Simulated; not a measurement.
**CH2AlCl···CH4: density, localisation and related maps**

```yaml
atoms:
  - { symbol: Al, position_ang: [-1.0754, -0.1657, -0.6421] }
  - { symbol: C, position_ang: [0.9380, 1.0720, 0.5518] }
  - { symbol: C, position_ang: [-0.6651, -1.8841, -0.3263] }
  - { symbol: H, position_ang: [1.0738, 0.2377, -0.1546] }
  - { symbol: Cl, position_ang: [-1.5632, 1.5063, -1.7941] }
  - { symbol: H, position_ang: [-0.0693, 1.1415, 0.9861] }
  - { symbol: H, position_ang: [1.6143, 0.8727, 1.3820] }
  - { symbol: H, position_ang: [1.1742, 2.0102, 0.0565] }
  - { symbol: H, position_ang: [-0.0743, -2.1166, 0.5572] }
  - { symbol: H, position_ang: [-1.3531, -2.6739, -0.6164] }
```

The product side of a reaction path; geometry: PBE0-D4/def2-TZVP.

Computed with an electronic-structure code, RKS PBE0-D4/def2-TZVPP.

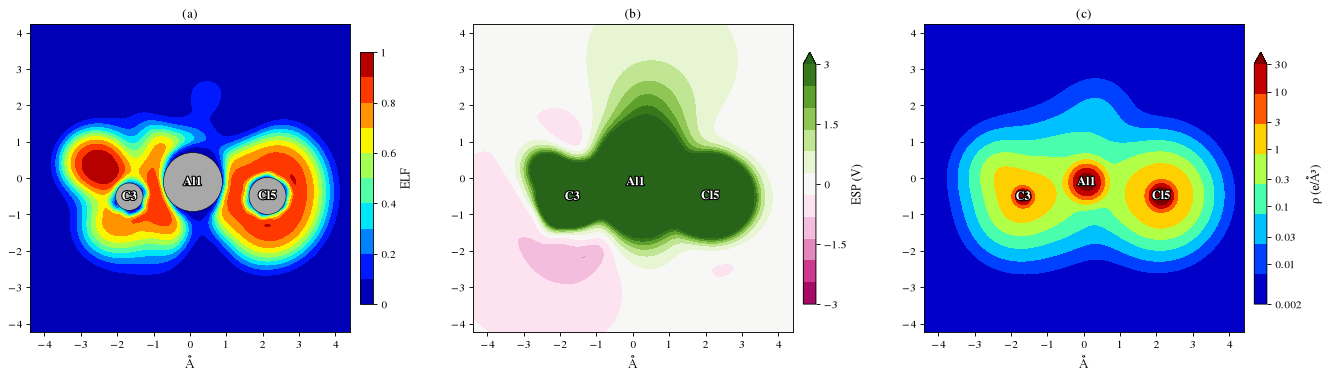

Figure 1. (a) electron localisation function; (b) electrostatic potential; (c) electron density on the plane of atoms C3, Al1 and Cl5. Grey discs cover the atomic cores in the ELF map.

Describe what can be read from this map.

- The section cuts through Al, C and Cl sites.
- C–Al (1.79 Å): ρ is about 0.83 e/Å³ halfway; the ELF peaks at about 0.90 between the atoms (a short, strongly polar bond).
- Al–Cl (2.09 Å): ρ is about 0.75 e/Å³ halfway; the ELF peaks at about 0.85 in the valence shell of Cl, 0.9 Å from its nucleus, and is about 0.80 at the midpoint.
- The ELF also peaks beside Cl5, away from the bonds: lone-pair regions.
- Outside the dense part of the complex the potential is most negative (−1.4 V) near C3.

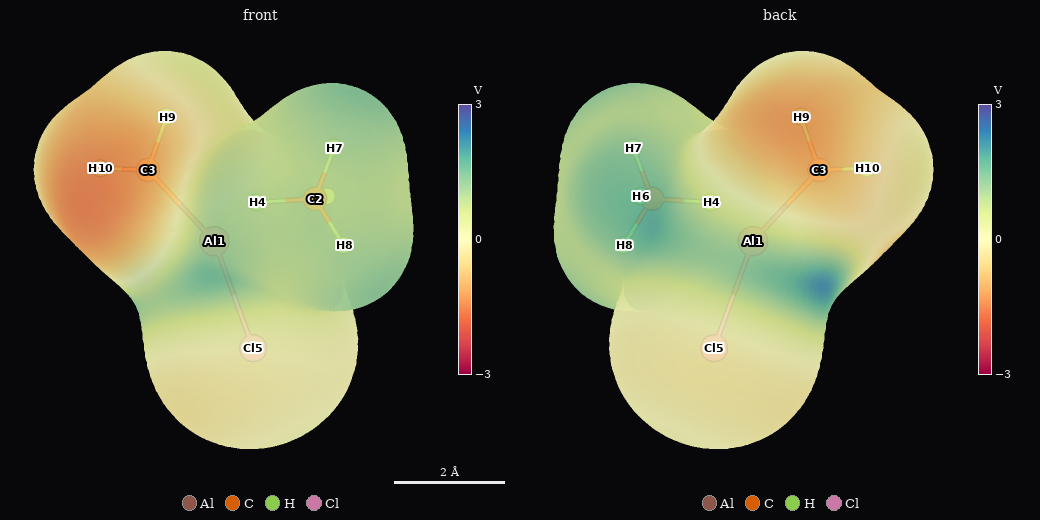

Figure 2. The electrostatic potential painted on the density surface at 0.002 e/bohr³, seen from the front and from behind; the colour scale runs from red (negative) to blue (positive).

Describe the electrostatic potential map.

The most negative region (about −1.6 V, or −37 kcal/mol for a unit charge) lies over C3, the most positive (about +2.2 V, or +51 kcal/mol for a unit charge) over Al1.

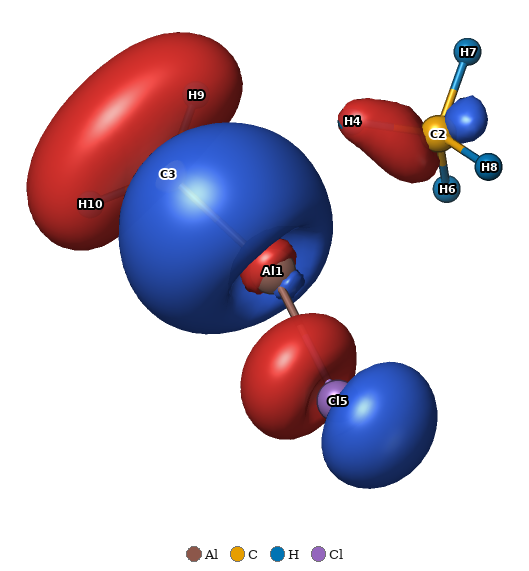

Figure 3. The HOMO−1 at ±0.1 Å⁻³ᐟ² (red and blue are the two phases), seen at a tilt.

Where does this orbital lie, and at what energy?

Its weight (Hirshfeld) is mainly on C3 (about 45 %), Al1 (about 25 %), Cl5 (about 10 %), H10 (about 10 %) and H9 (about 5 %). Its energy is −9.02 eV.

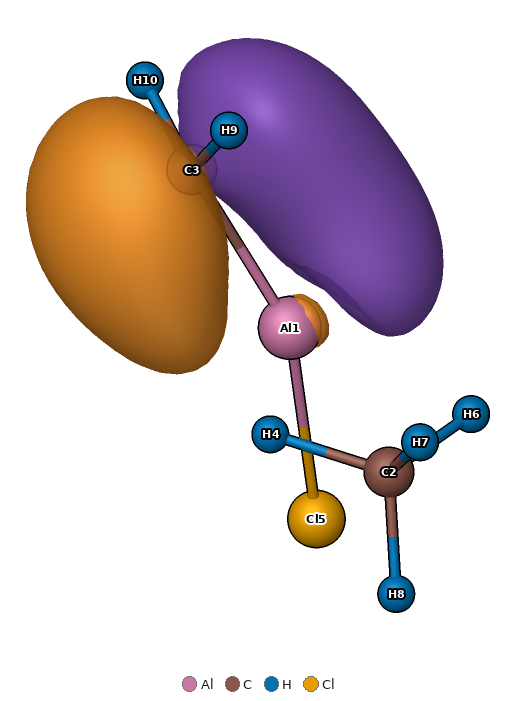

Figure 4. The HOMO at ±0.15 Å⁻³ᐟ² (orange and purple are the two phases), seen at an oblique angle.

What is the character of this orbital?

It lies mainly on C3 (about 55 %) and Al1 (about 30 %). Its energy is −5.38 eV.

Time and hardware: a run of the PBE0-D4/def2-TZVPP calculation behind this (10 atoms in its input) took 3.9 s (wall time) on 4 threads of Arm Neoverse N1. Command: `dft run in.yaml --threads 4 --pin off --events-out ev --progress --plain --max-ram 9574MiB`. The host was shared, and the program was a development build.
